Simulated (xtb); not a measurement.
Geometry relaxation, with input and output: GaH$_{3}$ (part 1 of 2)

The run: geometry relaxation of GaH$_{3}$. Method and program: GFN1-xTB (xtb 6.7.1 later snapshot).

The geometry comes from this level: GFN2-xTB.

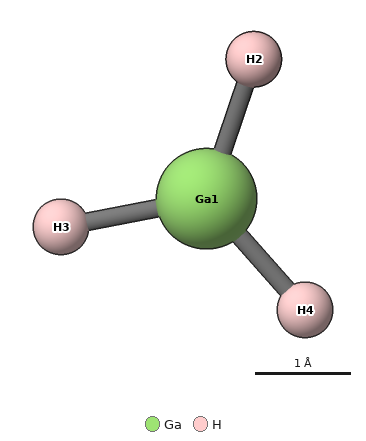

The input geometry (ball-and-stick view, seen on its broad side; atoms are numbered from 1 in the order of the input). Sticks mark near contacts.

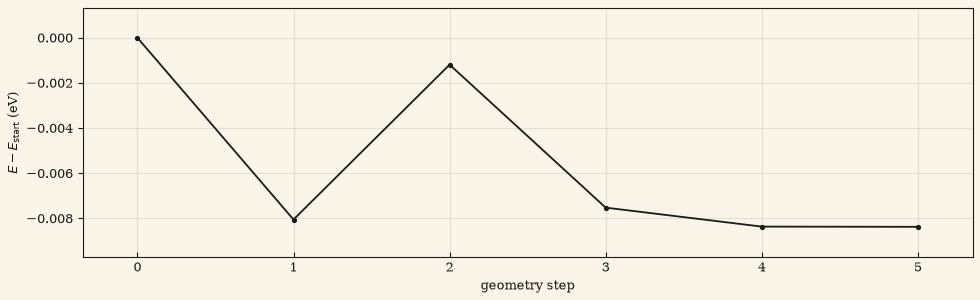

Progress of the relaxation, step by step (steps are counted from 0).

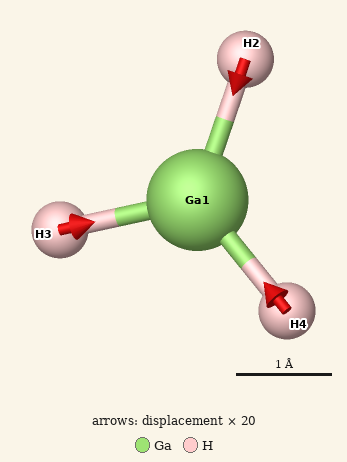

The starting structure with the displacements as red arrows, magnified 20 times (ball-and-stick view, seen at a tilt). The two geometries are laid on each other by the best rigid fit. After 5 geometry steps the energy has fallen by 0.008 eV. The largest moves after the best rigid fit, 0.021 Å, are those of H2, H3 and H4. By element the largest moves are H 0.021 Å, Ga 0.001 Å. Among the contacts that change: Ga1–H2 1.567 → 1.546 Å. (Atoms are counted from 1 in the order of the input.)

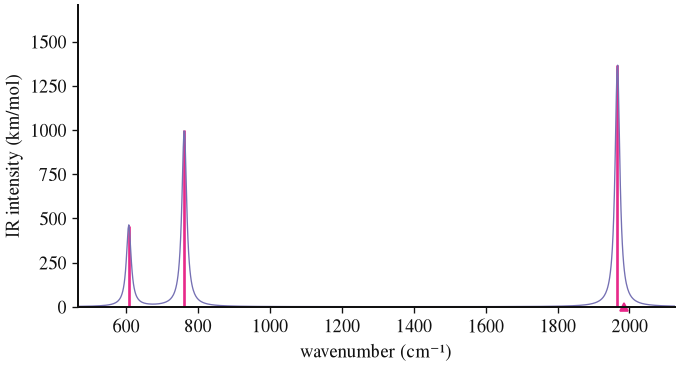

Harmonic infrared spectrum, unscaled: sticks (degenerate modes added up, dark ones marked on the axis) with a Lorentzian envelope of 16 cm⁻¹ full width, scaled to the tallest stick. 6 modes from 609 to 1984 cm⁻¹, none imaginary. The strongest line is at 1967 cm⁻¹ (1366 km/mol). All modes, in cm⁻¹ (km/mol): 609 (458), 763 (500), 763 (500), 1967 (683), 1967 (683), 1984 (0.0).

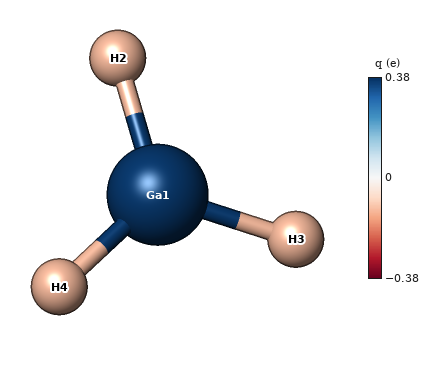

Mulliken charges, as the colour of each atom (ball-and-stick view, seen at an oblique angle; atoms are numbered from 1 in the order of the input). By element: Ga +0.36 and H −0.12 e.

The input that produced these results follows, with the program's output.

Input (mol.xyz)
```
4

Ga    -0.000160     0.000060     0.001280
H      1.566090    -0.029140     0.013370
H     -0.757820     1.371010    -0.018620
H     -0.808110    -1.341930     0.003970
```

Command:
```bash
xtb --gfn 1 --ohess tight -c 0 -- mol.xyz | tee xtb.out
```

The program's output
```
* xtb version 6.7.1
   ID    Z sym.   atoms
    1   31 Ga     1
    2    1 H      2-4

           -------------------------------------------------
          |                Calculation Setup                |
           -------------------------------------------------

          program call               : xtb --gfn 1 --ohess tight -c 0 -- mol.xyz
          coordinate file            : mol.xyz
          omp threads                :                     1

           -------------------------------------------------
          |                 G F N 1 - x T B                 |
           -------------------------------------------------

      * Hamiltonian:
        H0-scaling (s, p, d)           1.850000    2.250000    2.000000
        zeta-weighting                 0.000000
      * Dispersion:
        s8                             2.400000
        a1                             0.630000
        a2                             5.000000
        s9                             0.000000
      * Repulsion:
        kExp                           1.500000
        rExp                           1.000000
      * Coulomb:
        alpha                          2.000000
        third order                    atomic
        anisotropic                    false
      * Halogen bond correction:
        rad-scale                      1.300000
        damping                        0.440000

          ...................................................
          :                      SETUP                      :
          :.................................................:
          :  # basis functions                  16          :
          :  # atomic orbitals                  15          :
          :  # shells                            9          :
          :  # electrons                         6          :
          :  # halogen bonds                     0          :
          :  max. iterations                   250          :
          :  Hamiltonian                  GFN1-xTB          :
          :  restarted?                      false          :
          :  GBSA solvation                  false          :
          :  PC potential                    false          :
          :  electronic temp.          300.0000000     K    :
          :  accuracy                    1.0000000          :
          :  -> integral cutoff          0.2500000E+02      :
          :  -> integral neglect         0.1000000E-07      :
          :  -> SCF convergence          0.1000000E-05 Eh   :
          :  -> wf. convergence          0.2000000E-04 e    :
          :  Broyden damping             0.4000000          :
          :  net charge                          0          :
          :  unpaired electrons                  0          :
          ...................................................

 iter      E             dE          RMSdq      gap      omega  full diag
   1     -2.9402561 -0.294026E+01  0.423E+00    7.62       0.0  T
   2     -2.9455437 -0.528760E-02  0.229E+00    7.29       1.0  T
   3     -2.9463066 -0.762902E-03  0.591E-01    6.91       1.0  T
   4     -2.9460015  0.305116E-03  0.644E-01    7.25       1.0  T
   5     -2.9466886 -0.687145E-03  0.420E-03    7.06      11.9  T
   6     -2.9466886 -0.235976E-07  0.350E-03    7.06      14.3  T
   7     -2.9466887 -0.131349E-07  0.540E-04    7.06      92.6  T
   8     -2.9466887 -0.504481E-09  0.104E-05    7.06    4814.6  T
   9     -2.9466887 -0.181188E-12  0.134E-06    7.06   37346.2  T

   *** convergence criteria satisfied after 9 iterations ***

         #    Occupation            Energy/Eh            Energy/eV
      -------------------------------------------------------------
         1        2.0000           -0.5603874             -15.2489
         2        2.0000           -0.4538030             -12.3486
         3        2.0000           -0.4537719             -12.3478 (HOMO)
         4                         -0.1943324              -5.2881 (LUMO)
         5                         -0.1724420              -4.6924
         6                         -0.1113918              -3.0311
         7                         -0.1113768              -3.0307
         8                         -0.1002797              -2.7287
       ...                                ...                  ...
        15                          0.8160349              22.2054
      -------------------------------------------------------------
                  HL-Gap            0.2594394 Eh            7.0597 eV
             Fermi-level           -0.3240522 Eh           -8.8179 eV

 SCC (total)                   0 d,  0 h,  0 min,  0.001 sec
 SCC setup                      ...        0 min,  0.000 sec (  3.011%)
 Dispersion                     ...        0 min,  0.000 sec (  1.697%)
 classical contributions        ...        0 min,  0.000 sec (  0.234%)
 integral evaluation            ...        0 min,  0.000 sec ( 21.220%)
 iterations                     ...        0 min,  0.001 sec ( 45.233%)
 molecular gradient             ...        0 min,  0.000 sec ( 23.053%)
 printout                       ...        0 min,  0.000 sec (  4.972%)

         :::::::::::::::::::::::::::::::::::::::::::::::::::::
         ::                     SUMMARY                     ::
         :::::::::::::::::::::::::::::::::::::::::::::::::::::
         :: total energy              -2.930936223195 Eh    ::
         :: gradient norm              0.009225947860 Eh/a0 ::
         :: HOMO-LUMO gap              7.059705876596 eV    ::
         ::.................................................::
         :: SCC energy                -2.946688650630 Eh    ::
         :: -> electrostatic           0.005327410902 Eh    ::
         :: repulsion energy           0.016158230157 Eh    ::
         :: dispersion energy         -0.000405802722 Eh    ::
         :: halogen bond corr.         0.000000000000 Eh    ::
         :: add. restraining           0.000000000000 Eh    ::
         :: total charge              -0.000000000000 e     ::
         :::::::::::::::::::::::::::::::::::::::::::::::::::::

      -----------------------------------------------------------
     |                   =====================                   |
     |                        A N C O P T                        |
     |                   =====================                   |
     |               Approximate Normal Coordinate               |
     |                Rational Function Optimizer                |
      -----------------------------------------------------------

          ...................................................
          :                      SETUP                      :
          :.................................................:
          :   optimization level             tight          :
          :   max. optcycles                   200          :
          :   ANC micro-cycles                  20          :
          :   degrees of freedom                 6          :
          :.................................................:
          :   RF solver                   davidson          :
          :   write xtbopt.log                true          :
          :   linear?                        false          :
          :   energy convergence         0.1000000E-05 Eh   :
          :   grad. convergence          0.8000000E-03 Eh/α :
          :   maximum RF displ.          1.0000000          :
          :   Hlow (freq-cutoff)         0.1000000E-01      :
          :   Hmax (freq-cutoff)         5.0000000          :
          :   S6 in model hess.         20.0000000          :
          ...................................................

generating ANC from exact Hessian ...
Using Lindh-Hessian (1995)
 Shifting diagonal of input Hessian by    9.8666574307401233E-003
 Lowest  eigenvalues of input Hessian
    0.000000    0.000000    0.000000    0.000000    0.000000    0.000000
    0.010000    0.021019    0.021026    0.168236    0.410305    0.410514
 Highest eigenvalues
    0.010000    0.021019    0.021026    0.168236    0.410305    0.410514

........................................................................
.............................. CYCLE    1 ..............................
........................................................................

 iter      E             dE          RMSdq      gap      omega  full diag
   1     -2.9466887 -0.294669E+01  0.431E-09    7.06       0.0  T
   2     -2.9466887  0.177636E-14  0.131E-09    7.06  100000.0  T
   3     -2.9466887 -0.177636E-14  0.275E-10    7.06  100000.0  T
     SCC iter.                  ...        0 min,  0.000 sec
     gradient                   ...        0 min,  0.000 sec
 * total energy  :    -2.9309362 Eh     change       -0.3108624E-14 Eh
   gradient norm :     0.0092259 Eh/α   predicted     0.0000000E+00 (-100.00%)
   displ. norm   :     0.0564057 α      lambda       -0.5063311E-03
   maximum displ.:     0.0546675 α      in ANC's #4, #1, #3, ...

........................................................................
.............................. CYCLE    2 ..............................
........................................................................

 iter      E             dE          RMSdq      gap      omega  full diag
   1     -2.9493033 -0.294930E+01  0.562E-02    7.06       0.0  T
   2     -2.9493036 -0.308370E-06  0.333E-02    7.06       1.5  T
   3     -2.9493036 -0.706628E-08  0.349E-03    7.06      14.3  T
   4     -2.9493036 -0.104041E-07  0.178E-05    7.06    2808.0  T
   5     -2.9493036 -0.198952E-12  0.803E-06    7.06    6227.7  T
     SCC iter.                  ...        0 min,  0.000 sec
     gradient                   ...        0 min,  0.000 sec
 * total energy  :    -2.9312321 Eh     change       -0.2958962E-03 Eh
   gradient norm :     0.0017180 Eh/α   predicted    -0.2539727E-03 ( -14.17%)
   displ. norm   :     0.1105012 α      lambda       -0.7253204E-04
   maximum displ.:     0.1073135 α      in ANC's #1, #4, #3, ...

........................................................................
.............................. CYCLE    3 ..............................
........................................................................

 iter      E             dE          RMSdq      gap      omega  full diag
   1     -2.9501202 -0.295012E+01  0.241E-02    6.96       0.0  T
   2     -2.9501203 -0.686977E-07  0.142E-02    6.96       3.5  T
   3     -2.9501203 -0.175707E-08  0.172E-03    6.96      29.1  T
   4     -2.9501203 -0.210199E-08  0.126E-05    6.96    3975.1  T
   5     -2.9501203 -0.142553E-12  0.431E-06    6.96   11610.7  T
     SCC iter.                  ...        0 min,  0.000 sec
     gradient                   ...        0 min,  0.000 sec
 * total energy  :    -2.9309801 Eh     change        0.2520685E-03 Eh
   gradient norm :     0.0054992 Eh/α   predicted    -0.3646185E-04 (-114.47%)
   displ. norm   :     0.0661966 α      lambda       -0.3497056E-03
   maximum displ.:     0.0659361 α      in ANC's #1, #4, #3, ...

........................................................................
.............................. CYCLE    4 ..............................
........................................................................

 iter      E             dE          RMSdq      gap      omega  full diag
   1     -2.9502236 -0.295022E+01  0.375E-03    7.05       0.0  T
   2     -2.9502236 -0.343390E-08  0.208E-03    7.05      24.1  T
   3     -2.9502236 -0.129877E-09  0.423E-04    7.05     118.1  T
   4     -2.9502236 -0.569811E-10  0.293E-06    7.05   17054.9  T
   5     -2.9502236  0.000000E+00  0.540E-07    7.05   92674.1  T
     SCC iter.                  ...        0 min,  0.000 sec
     gradient                   ...        0 min,  0.000 sec
 * total energy  :    -2.9312127 Eh     change       -0.2326513E-03 Eh
   gradient norm :     0.0021607 Eh/α   predicted    -0.1756197E-03 ( -24.51%)
   displ. norm   :     0.0332771 α      lambda       -0.6788615E-04
   maximum displ.:     0.0307493 α      in ANC's #1, #4, #3, ...

........................................................................
.............................. CYCLE    5 ..............................
........................................................................

 iter      E             dE          RMSdq      gap      omega  full diag
   1     -2.9496760 -0.294968E+01  0.127E-02    7.06       0.0  T
   2     -2.9496760 -0.166996E-07  0.750E-03    7.06       6.7  T
   3     -2.9496760 -0.415690E-09  0.811E-04    7.06      61.7  T
   4     -2.9496760 -0.550980E-09  0.108E-05    7.06    4608.4  T
   5     -2.9496760 -0.267786E-12  0.157E-06    7.06   31836.1  T
     SCC iter.                  ...        0 min,  0.000 sec
     gradient                   ...        0 min,  0.000 sec
 * total energy  :    -2.9312436 Eh     change       -0.3085425E-04 Eh
   gradient norm :     0.0004415 Eh/α   predicted    -0.3398145E-04 (  10.14%)
   displ. norm   :     0.0051880 α      lambda       -0.1464728E-05
   maximum displ.:     0.0048597 α      in ANC's #4, #3, #2, ...
```

Run time: the xtb run behind this (4 atoms in its input) took 0.05 s of wall time on one thread of Arm Neoverse V2. The host was shared, so the time is rough.
